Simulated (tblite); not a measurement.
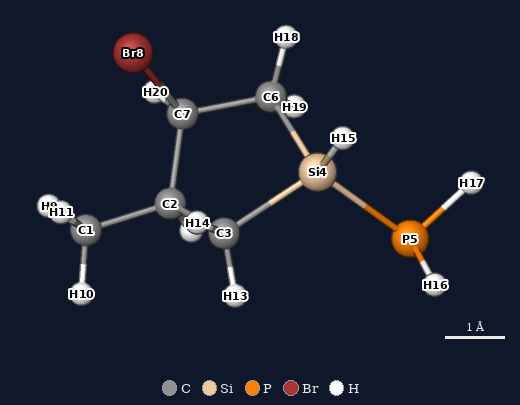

Figure 1. The structure as given in the input (ball-and-stick view, seen at a tilt; atoms are numbered from 1 in the order of the input). Bond lengths as drawn: Br–C 1.97 Å, C–C 1.52 to 1.57 Å, C–H 1.08 to 1.10 Å, C–Si 1.91 Å, H–P 1.41 to 1.42 Å, H–Si 1.49 Å and P–Si 2.19 Å.

Run report: C5H12BrPSi, geometry relaxation (part 1 of 4)

The run: geometry relaxation of C5H12BrPSi. Method and program: GFN2-xTB geometry optimisation, gas phase (tblite 0.8.0).

It belongs to a series of runs on one base structure; here: constitutional isomer.

**Input file**
```
{"job": {"kind": "relax", "xc": "GFN2-xTB", "basis": "xTB"}, "charge": 0, "multiplicity": 1}
C     -2.308300    -1.106700    -0.490400
C     -1.010100    -0.321600    -0.531600
C      0.180000    -1.148300     0.076200
Si     1.554000     0.146500     0.363600
P      3.037600     0.085400    -1.252800
C      0.381100     1.645100     0.165200
C     -1.043100     1.065400     0.160100
Br    -1.712500     0.987600     2.009900
H     -3.136800    -0.493000    -0.864000
H     -2.248900    -1.993800    -1.121400
H     -2.575600    -1.448800     0.515700
H     -0.781200    -0.146300    -1.581800
H      0.484100    -1.937100    -0.599800
H     -0.100800    -1.600700     1.027300
H      2.150000     0.040400     1.726200
H      3.764800    -1.041300    -0.807700
H      3.945800     1.035900    -0.722200
H      0.553900     2.383700     0.952600
H      0.591000     2.115900    -0.795700
H     -1.730000     1.742300    -0.341100
```

The first line tells a small driver script what to run in tblite; the rest is the geometry in Å.

Launched with:
```bash
OMP_NUM_THREADS=1 python <driver script> task.json out
```

**Output**
```
step      E/eV     max force
  0    -684.50169    1.186
  1    -684.56955    0.534
  2    -684.59549    0.265
  3    -684.60948    0.336
  4    -684.62620    0.376
  5    -684.63574    0.244
  6    -684.64099    0.162
  7    -684.64441    0.183
  8    -684.64827    0.244
  9    -684.65263    0.209
 10    -684.65643    0.141
 11    -684.65927    0.135
 12    -684.66170    0.141
 13    -684.66394    0.154
 14    -684.66591    0.120
 15    -684.66743    0.081
 16    -684.66863    0.085
 17    -684.66980    0.096
 18    -684.67100    0.098
 19    -684.67208    0.085
 20    -684.67303    0.083
 21    -684.67392    0.075
 22    -684.67488    0.113
 23    -684.67589    0.114
 24    -684.67683    0.087
 25    -684.67765    0.091
 26    -684.67847    0.071
 27    -684.67940    0.093
 28    -684.68034    0.081
 29    -684.68109    0.067
 30    -684.68168    0.054
 31    -684.68228    0.088
 32    -684.68290    0.088
 33    -684.68341    0.052
 34    -684.68374    0.034
 35    -684.68397    0.033
 36    -684.68419    0.041
 37    -684.68441    0.038
 38    -684.68459    0.038
 39    -684.68473    0.027
 40    -684.68489    0.036
 41    -684.68505    0.040
 42    -684.68521    0.030
 43    -684.68533    0.028
 44    -684.68546    0.030
 45    -684.68562    0.041
 46    -684.68581    0.037
 47    -684.68601    0.036
 48    -684.68620    0.035
 49    -684.68641    0.035
 50    -684.68667    0.041
 51    -684.68694    0.042
 52    -684.68717    0.035
 53    -684.68735    0.034
 54    -684.68752    0.037
 55    -684.68773    0.041
 56    -684.68791    0.034
 57    -684.68803    0.021
 58    -684.68811    0.019
 59    -684.68820    0.026
 60    -684.68833    0.034
 61    -684.68847    0.031
 62    -684.68859    0.020
 63    -684.68867    0.019
 64    -684.68874    0.018
 65    -684.68882    0.023
 66    -684.68892    0.025
 67    -684.68904    0.029
 68    -684.68913    0.021
 69    -684.68921    0.022
 70    -684.68928    0.018
 71    -684.68934    0.025
 72    -684.68942    0.026
 73    -684.68949    0.019
 74    -684.68956    0.018
 75    -684.68963    0.019
 76    -684.68971    0.025
 77    -684.68978    0.023
 78    -684.68985    0.017
 79    -684.68990    0.017
 80    -684.68994    0.016
 81    -684.68999    0.017
 82    -684.69004    0.019
 83    -684.69011    0.019
 84    -684.69016    0.014
 85    -684.69019    0.015
 86    -684.69022    0.012
 87    -684.69025    0.013
 88    -684.69028    0.013
 89    -684.69031    0.014
 90    -684.69034    0.013
 91    -684.69036    0.011
 92    -684.69038    0.011
 93    -684.69040    0.011
 94    -684.69042    0.012
 95    -684.69044    0.010
```

**Trajectory as extended XYZ (Å, eV, eV/Å), 40 of the 96 frames kept, from step=0 to step=95**
```
20
Properties=species:S:1:pos:R:3:forces:R:3 step=0 energy=-684.50169
C    -2.3083   -1.1067   -0.4904   -0.5770   0.0120   0.1470
C    -1.0101   -0.3216   -0.5316    0.6690  -0.3880   0.8990
C     0.1800   -1.1483    0.0762   -0.4160   0.7620  -0.1440
Si    1.5540    0.1465    0.3636   -0.2280  -0.1870   0.9500
P     3.0376    0.0854   -1.2528    1.0260   0.0200  -0.5130
C     0.3811    1.6451    0.1652    0.0720  -0.2880   0.1050
C    -1.0431    1.0654    0.1601    0.6250  -0.2310  -0.2300
Br   -1.7125    0.9876    2.0099    0.0970  -0.2240  -0.1550
H    -3.1368   -0.4930   -0.8640    0.1390  -0.0920   0.0760
H    -2.2489   -1.9938   -1.1214    0.1200   0.0940   0.0110
H    -2.5756   -1.4488    0.5157    0.1860   0.2100  -0.1200
H    -0.7812   -0.1463   -1.5818    0.1460   0.2460  -0.1460
H     0.4841   -1.9371   -0.5998   -0.1100  -0.1580  -0.1030
H    -0.1008   -1.6007    1.0273   -0.1840   0.0040  -0.1270
H     2.1500    0.0404    1.7262   -0.2230   0.0700  -0.2120
H     3.7648   -1.0413   -0.8077   -0.2930   0.5370  -0.0190
H     3.9458    1.0359   -0.7222   -0.4030  -0.5160  -0.1110
H     0.5539    2.3837    0.9526   -0.3030  -0.0270  -0.2160
H     0.5910    2.1159   -0.7957   -0.1610   0.1470  -0.0100
H    -1.7300    1.7423   -0.3411   -0.1820   0.0100  -0.0830
20
Properties=species:S:1:pos:R:3:forces:R:3 step=2 energy=-684.59549
C    -2.3184   -1.1060   -0.4862    0.1440   0.0700   0.0190
C    -0.9958   -0.3310   -0.5136   -0.0990   0.0620  -0.1300
C     0.1711   -1.1335    0.0735    0.0930  -0.1140   0.0560
Si    1.5508    0.1409    0.3880    0.1380  -0.0690  -0.1030
P     3.0645    0.0863   -1.2688   -0.0810   0.0170  -0.2200
C     0.3859    1.6372    0.1665    0.1280  -0.0580  -0.0680
C    -1.0267    1.0598    0.1524    0.0600  -0.0540  -0.0710
Br   -1.7085    0.9790    2.0044    0.1090  -0.1980  -0.1050
H    -3.1345   -0.4936   -0.8624   -0.0110   0.0640   0.0110
H    -2.2449   -1.9898   -1.1205    0.0660   0.0780   0.0330
H    -2.5707   -1.4424    0.5148    0.0320   0.0820   0.1250
H    -0.7768   -0.1389   -1.5796    0.0790   0.0900   0.2180
H     0.4782   -1.9379   -0.6003   -0.1560   0.0950   0.0520
H    -0.1076   -1.5995    1.0212   -0.1700   0.0240  -0.1020
H     2.1432    0.0426    1.7224   -0.0470   0.0240   0.1670
H     3.7564   -1.0237   -0.8072   -0.0140   0.1970   0.0930
H     3.9342    1.0191   -0.7245   -0.0260  -0.1810   0.0760
H     0.5423    2.3833    0.9454   -0.2440   0.0300  -0.0980
H     0.5852    2.1199   -0.7944   -0.0780   0.0360   0.0430
H    -1.7331    1.7389   -0.3426    0.0760  -0.1970   0.0030
20
Properties=species:S:1:pos:R:3:forces:R:3 step=5 energy=-684.63574
C    -2.3124   -1.0974   -0.4801    0.0240   0.0400   0.0140
C    -0.9920   -0.3301   -0.5120    0.0700   0.0370  -0.0290
C     0.1725   -1.1324    0.0770   -0.0130  -0.0370   0.0130
Si    1.5658    0.1306    0.3871    0.0510   0.0420  -0.1620
P     3.0648    0.0887   -1.3024   -0.2300   0.0010   0.0800
C     0.3986    1.6270    0.1601   -0.0950   0.0650  -0.0260
C    -1.0109    1.0493    0.1443   -0.0650  -0.0150   0.1320
Br   -1.6922    0.9490    1.9901    0.0840  -0.1410   0.0410
H    -3.1322   -0.4872   -0.8588    0.0510   0.0360   0.0410
H    -2.2346   -1.9787   -1.1153    0.0190   0.0130   0.0480
H    -2.5627   -1.4274    0.5267    0.0410   0.0730   0.0140
H    -0.7630   -0.1235   -1.5619    0.0830   0.0210  -0.1600
H     0.4584   -1.9329   -0.5986   -0.0150  -0.1010  -0.0710
H    -0.1329   -1.5981    1.0105   -0.0880  -0.0330   0.0950
H     2.1333    0.0469    1.7397   -0.0390   0.0150   0.0310
H     3.7516   -0.9937   -0.7954    0.0390  -0.0540   0.0240
H     3.9265    0.9913   -0.7157    0.0420   0.0510   0.0400
H     0.5077    2.3866    0.9309   -0.0430   0.0150   0.0210
H     0.5749    2.1269   -0.7926    0.0500  -0.0010  -0.0980
H    -1.7263    1.7157   -0.3451    0.0340  -0.0270  -0.0500
20
Properties=species:S:1:pos:R:3:forces:R:3 step=7 energy=-684.64441
C    -2.3086   -1.0928   -0.4780    0.0250   0.0240  -0.0080
C    -0.9875   -0.3279   -0.5145    0.0690  -0.0220  -0.0330
C     0.1725   -1.1352    0.0787   -0.0160  -0.0360  -0.0140
Si    1.5710    0.1306    0.3793   -0.1390   0.0390   0.1120
P     3.0536    0.0893   -1.3056    0.0760  -0.0050   0.1030
C     0.3969    1.6282    0.1568   -0.0350   0.0420  -0.0070
C    -1.0105    1.0460    0.1488    0.0090  -0.0030  -0.0140
Br   -1.6831    0.9330    1.9894    0.0650  -0.1130   0.0780
H    -3.1288   -0.4831   -0.8556    0.0410   0.0420   0.0250
H    -2.2310   -1.9752   -1.1111    0.0010  -0.0050   0.0430
H    -2.5581   -1.4192    0.5306    0.0530   0.0690  -0.0050
H    -0.7548   -0.1185   -1.5657    0.0510  -0.0020  -0.0770
H     0.4523   -1.9370   -0.6015   -0.0130  -0.0650  -0.0010
H    -0.1441   -1.5992    1.0126   -0.0150   0.0070   0.0140
H     2.1281    0.0490    1.7450   -0.0710   0.0220  -0.0930
H     3.7520   -0.9889   -0.7916   -0.0400  -0.0190  -0.0420
H     3.9261    0.9869   -0.7118   -0.0600   0.0180  -0.0400
H     0.4966    2.3884    0.9285    0.0110   0.0160   0.0130
H     0.5750    2.1283   -0.7974    0.0110  -0.0230  -0.0460
H    -1.7228    1.7082   -0.3482   -0.0250   0.0140  -0.0060
20
Properties=species:S:1:pos:R:3:forces:R:3 step=10 energy=-684.65643
C    -2.2980   -1.0824   -0.4773    0.0080  -0.0010  -0.0340
C    -0.9737   -0.3268   -0.5254   -0.0530  -0.0100  -0.0310
C     0.1712   -1.1454    0.0785   -0.0050   0.0200  -0.0330
Si    1.5569    0.1355    0.3819   -0.0660  -0.0470   0.0460
P     3.0448    0.0892   -1.2951    0.0330  -0.0040  -0.0140
C     0.3901    1.6365    0.1513    0.0530  -0.0220   0.0130
C    -1.0089    1.0410    0.1501    0.0440   0.0050  -0.1340
Br   -1.6586    0.8924    1.9995    0.0730  -0.0410  -0.0280
H    -3.1176   -0.4700   -0.8480    0.0110   0.0400  -0.0340
H    -2.2267   -1.9718   -1.0987   -0.0350  -0.0300  -0.0030
H    -2.5426   -1.3964    0.5360    0.0610   0.0470   0.0050
H    -0.7354   -0.1133   -1.5800    0.0030  -0.0460   0.0960
H     0.4421   -1.9524   -0.6036    0.0150   0.0110   0.0990
H    -0.1612   -1.5992    1.0158    0.0450   0.0300  -0.0960
H     2.1104    0.0554    1.7409   -0.0290   0.0190   0.0320
H     3.7473   -0.9880   -0.7917   -0.0330  -0.0460  -0.0020
H     3.9182    0.9864   -0.7111   -0.0250   0.0550   0.0020
H     0.4837    2.3945    0.9262    0.0360   0.0380  -0.0450
H     0.5759    2.1261   -0.8098   -0.0490  -0.0200   0.0600
H    -1.7229    1.6994   -0.3511   -0.0880   0.0040   0.1030
20
Properties=species:S:1:pos:R:3:forces:R:3 step=12 energy=-684.66170
C    -2.2935   -1.0776   -0.4792   -0.0360  -0.0100  -0.0200
C    -0.9698   -0.3273   -0.5316   -0.0310   0.0110  -0.0020
C     0.1695   -1.1480    0.0760   -0.0060   0.0400  -0.0170
Si    1.5464    0.1346    0.3866    0.1130  -0.0330  -0.0780
P     3.0433    0.0889   -1.2911   -0.0790  -0.0010  -0.0110
C     0.3901    1.6386    0.1496    0.0030  -0.0260  -0.0010
C    -1.0051    1.0388    0.1425   -0.0260   0.0060   0.0350
Br   -1.6415    0.8700    2.0021    0.0750  -0.0080  -0.0650
H    -3.1113   -0.4611   -0.8469   -0.0010   0.0120  -0.0490
H    -2.2272   -1.9723   -1.0931   -0.0500  -0.0220  -0.0180
H    -2.5307   -1.3821    0.5387    0.0300   0.0250   0.0010
H    -0.7258   -0.1140   -1.5815    0.0010  -0.0430  -0.0120
H     0.4386   -1.9595   -0.5982    0.0470  -0.0080   0.0380
H    -0.1664   -1.5973    1.0112    0.0150   0.0000  -0.0160
H     2.0997    0.0598    1.7413   -0.0070   0.0090   0.1040
H     3.7425   -0.9904   -0.7920   -0.0080  -0.0460   0.0230
H     3.9123    0.9897   -0.7106    0.0040   0.0540   0.0300
H     0.4799    2.4001    0.9219    0.0320   0.0250  -0.0450
H     0.5731    2.1240   -0.8120   -0.0090   0.0100   0.0110
H    -1.7294    1.6957   -0.3454   -0.0680   0.0060   0.0910
20
Properties=species:S:1:pos:R:3:forces:R:3 step=15 energy=-684.66743
C    -2.2928   -1.0738   -0.4838   -0.0090   0.0070  -0.0030
C    -0.9686   -0.3271   -0.5393    0.0340  -0.0050  -0.0120
C     0.1682   -1.1467    0.0720    0.0330  -0.0080   0.0280
Si    1.5474    0.1312    0.3870    0.0340   0.0440   0.0420
P     3.0373    0.0884   -1.2875    0.0390   0.0000  -0.0160
C     0.3904    1.6380    0.1472   -0.0140   0.0020  -0.0360
C    -1.0044    1.0372    0.1394   -0.0120  -0.0180   0.0670
Br   -1.6148    0.8464    1.9991    0.0300  -0.0030   0.0480
H    -3.1057   -0.4510   -0.8524   -0.0220  -0.0280  -0.0330
H    -2.2349   -1.9754   -1.0895   -0.0440   0.0130  -0.0080
H    -2.5161   -1.3647    0.5409   -0.0480  -0.0060  -0.0170
H    -0.7167   -0.1200   -1.5861   -0.0180   0.0040  -0.0790
H     0.4416   -1.9674   -0.5885    0.0380   0.0130  -0.0360
H    -0.1694   -1.5949    1.0055   -0.0100   0.0040   0.0540
H     2.0869    0.0656    1.7525   -0.0240   0.0030   0.0280
H     3.7352   -0.9975   -0.7904   -0.0190   0.0330   0.0050
H     3.9046    0.9985   -0.7078   -0.0340  -0.0340  -0.0010
H     0.4813    2.4080    0.9118    0.0160  -0.0240  -0.0220
H     0.5697    2.1227   -0.8141    0.0210   0.0050  -0.0530
H    -1.7443    1.6933   -0.3274    0.0080  -0.0010   0.0430
20
Properties=species:S:1:pos:R:3:forces:R:3 step=17 energy=-684.66980
C    -2.2931   -1.0717   -0.4862    0.0160   0.0090  -0.0100
C    -0.9661   -0.3271   -0.5438    0.0100  -0.0220  -0.0080
C     0.1704   -1.1469    0.0724    0.0210  -0.0110   0.0140
Si    1.5513    0.1331    0.3889   -0.0730   0.0300   0.0550
P     3.0360    0.0882   -1.2873    0.0280   0.0010  -0.0230
C     0.3895    1.6378    0.1432    0.0190   0.0110  -0.0290
C    -1.0053    1.0352    0.1433    0.0500  -0.0220  -0.0550
Br   -1.6007    0.8361    2.0014    0.0180  -0.0110   0.0930
H    -3.1050   -0.4489   -0.8577   -0.0130  -0.0220  -0.0160
H    -2.2419   -1.9758   -1.0888   -0.0200   0.0120  -0.0040
H    -2.5138   -1.3578    0.5406   -0.0630  -0.0070  -0.0270
H    -0.7143   -0.1225   -1.5939   -0.0290   0.0160   0.0220
H     0.4462   -1.9696   -0.5868    0.0230   0.0460  -0.0060
H    -0.1713   -1.5935    1.0071    0.0120   0.0230   0.0020
H     2.0797    0.0683    1.7605   -0.0200   0.0060  -0.0030
H     3.7310   -0.9985   -0.7890   -0.0010   0.0320   0.0070
H     3.8993    1.0001   -0.7062   -0.0090  -0.0320  -0.0010
H     0.4833    2.4097    0.9056    0.0080  -0.0190  -0.0120
H     0.5698    2.1225   -0.8191   -0.0050  -0.0250  -0.0320
H    -1.7502    1.6921   -0.3157    0.0280  -0.0140   0.0340
20
Properties=species:S:1:pos:R:3:forces:R:3 step=19 energy=-684.67208
C    -2.2930   -1.0692   -0.4892   -0.0030  -0.0080  -0.0100
C    -0.9628   -0.3288   -0.5481   -0.0300  -0.0100   0.0220
C     0.1736   -1.1471    0.0737   -0.0180   0.0130  -0.0170
Si    1.5514    0.1369    0.3937   -0.0500  -0.0150  -0.0200
P     3.0357    0.0880   -1.2888   -0.0580   0.0010   0.0200
C     0.3899    1.6382    0.1370    0.0250   0.0060  -0.0080
C    -1.0026    1.0314    0.1445    0.0440  -0.0060  -0.0500
Br   -1.5848    0.8252    2.0099    0.0380  -0.0130   0.0460
H    -3.1053   -0.4485   -0.8643    0.0090   0.0060  -0.0040
H    -2.2502   -1.9754   -1.0886    0.0170  -0.0050  -0.0100
H    -2.5166   -1.3515    0.5381   -0.0550  -0.0030  -0.0250
H    -0.7141   -0.1237   -1.6004   -0.0160   0.0110   0.0830
H     0.4528   -1.9684   -0.5859    0.0210   0.0370   0.0160
H    -0.1725   -1.5906    1.0092    0.0250   0.0160  -0.0350
H     2.0711    0.0715    1.7689   -0.0110   0.0130  -0.0140
H     3.7269   -0.9969   -0.7866    0.0240   0.0040   0.0140
H     3.8936    0.9993   -0.7044    0.0330  -0.0020   0.0080
H     0.4857    2.4100    0.8983   -0.0030   0.0110  -0.0060
H     0.5697    2.1205   -0.8269   -0.0200  -0.0370  -0.0190
H    -1.7538    1.6896   -0.3017    0.0270  -0.0200   0.0090
20
Properties=species:S:1:pos:R:3:forces:R:3 step=22 energy=-684.67488
C    -2.2949   -1.0678   -0.4938   -0.0350  -0.0120   0.0060
C    -0.9628   -0.3315   -0.5488   -0.0200   0.0190   0.0380
C     0.1749   -1.1450    0.0730   -0.0140   0.0040  -0.0090
Si    1.5475    0.1391    0.3974    0.0430  -0.0150  -0.0170
P     3.0294    0.0881   -1.2865    0.0010  -0.0010   0.0520
C     0.3929    1.6388    0.1291   -0.0190  -0.0090   0.0100
C    -0.9957    1.0268    0.1437   -0.0460   0.0140   0.1020
Br   -1.5600    0.8115    2.0241    0.0620  -0.0010  -0.0450
H    -3.1045   -0.4468   -0.8734    0.0100   0.0320  -0.0180
H    -2.2571   -1.9759   -1.0903    0.0450  -0.0100  -0.0120
H    -2.5281   -1.3453    0.5319   -0.0370  -0.0140   0.0060
H    -0.7159   -0.1237   -1.5984    0.0080   0.0120   0.0050
H     0.4640   -1.9628   -0.5836    0.0080  -0.0190  -0.0190
H    -0.1704   -1.5861    1.0077    0.0040  -0.0330   0.0020
H     2.0593    0.0771    1.7761   -0.0090   0.0130  -0.0240
H     3.7249   -0.9939   -0.7823    0.0060   0.0000   0.0000
H     3.8908    0.9975   -0.7019    0.0100   0.0000  -0.0110
H     0.4882    2.4123    0.8883   -0.0070   0.0330  -0.0240
H     0.5672    2.1135   -0.8391   -0.0060  -0.0190  -0.0150
H    -1.7548    1.6847   -0.2847   -0.0050   0.0060  -0.0260
20
Properties=species:S:1:pos:R:3:forces:R:3 step=24 energy=-684.67683
C    -2.2987   -1.0677   -0.4969   -0.0070   0.0110   0.0120
C    -0.9653   -0.3320   -0.5463    0.0120   0.0080   0.0110
C     0.1745   -1.1436    0.0714    0.0160  -0.0310   0.0190
Si    1.5463    0.1393    0.3983    0.0030   0.0170   0.0330
P     3.0239    0.0880   -1.2800    0.0860  -0.0040  -0.0140
C     0.3940    1.6389    0.1241   -0.0340  -0.0080   0.0100
C    -0.9937    1.0246    0.1499   -0.0440   0.0090   0.0520
Br   -1.5362    0.8010    2.0318    0.0350   0.0070  -0.0200
H    -3.1027   -0.4425   -0.8814    0.0010   0.0140  -0.0280
H    -2.2577   -1.9771   -1.0925    0.0350   0.0180   0.0040
H    -2.5405   -1.3420    0.5277   -0.0250  -0.0210   0.0110
H    -0.7167   -0.1223   -1.5946    0.0000   0.0220  -0.0180
H     0.4727   -1.9599   -0.5832   -0.0270  -0.0220  -0.0350
H    -0.1681   -1.5854    1.0060   -0.0060  -0.0560   0.0180
H     2.0499    0.0825    1.7788    0.0040   0.0070  -0.0010
H     3.7245   -0.9920   -0.7790   -0.0050  -0.0060  -0.0020
H     3.8904    0.9966   -0.7009   -0.0070   0.0040  -0.0130
H     0.4895    2.4171    0.8790    0.0010   0.0290  -0.0420
H     0.5644    2.1057   -0.8493   -0.0120  -0.0190   0.0100
H    -1.7556    1.6813   -0.2744   -0.0280   0.0220  -0.0080
20
Properties=species:S:1:pos:R:3:forces:R:3 step=27 energy=-684.67940
C    -2.3033   -1.0654   -0.4991    0.0320   0.0200   0.0000
C    -0.9667   -0.3318   -0.5417    0.0090  -0.0090  -0.0020
C     0.1757   -1.1461    0.0720   -0.0040  -0.0140   0.0100
Si    1.5449    0.1416    0.4019   -0.0220   0.0020  -0.0180
P     3.0265    0.0873   -1.2751    0.0020  -0.0050  -0.0390
C     0.3908    1.6383    0.1189    0.0000   0.0120  -0.0060
C    -0.9960    1.0228    0.1613    0.0260  -0.0010  -0.0890
Br   -1.5016    0.7880    2.0407   -0.0320   0.0100   0.0670
H    -3.0995   -0.4358   -0.8953    0.0140  -0.0270  -0.0090
H    -2.2535   -1.9753   -1.0942    0.0050   0.0300   0.0140
H    -2.5589   -1.3398    0.5232    0.0030   0.0070  -0.0210
H    -0.7178   -0.1172   -1.5907   -0.0120   0.0100   0.0310
H     0.4784   -1.9587   -0.5871   -0.0530   0.0120  -0.0110
H    -0.1661   -1.5931    1.0055    0.0070  -0.0490  -0.0140
H     2.0390    0.0904    1.7837    0.0240   0.0040   0.0320
H     3.7243   -0.9916   -0.7740    0.0220  -0.0320   0.0200
H     3.8903    0.9971   -0.7004    0.0300   0.0310   0.0150
H     0.4907    2.4279    0.8610    0.0010   0.0230  -0.0200
H     0.5584    2.0927   -0.8607   -0.0250  -0.0210  -0.0020
H    -1.7607    1.6793   -0.2615   -0.0280  -0.0020   0.0430
```

Run time: the GFN2-xTB geometry optimisation behind this (20 atoms in its input) took 1.6 s on one thread of Arm Neoverse N1, with a peak memory of 0.18 GiB. The host was shared with other jobs, which can slow a run.
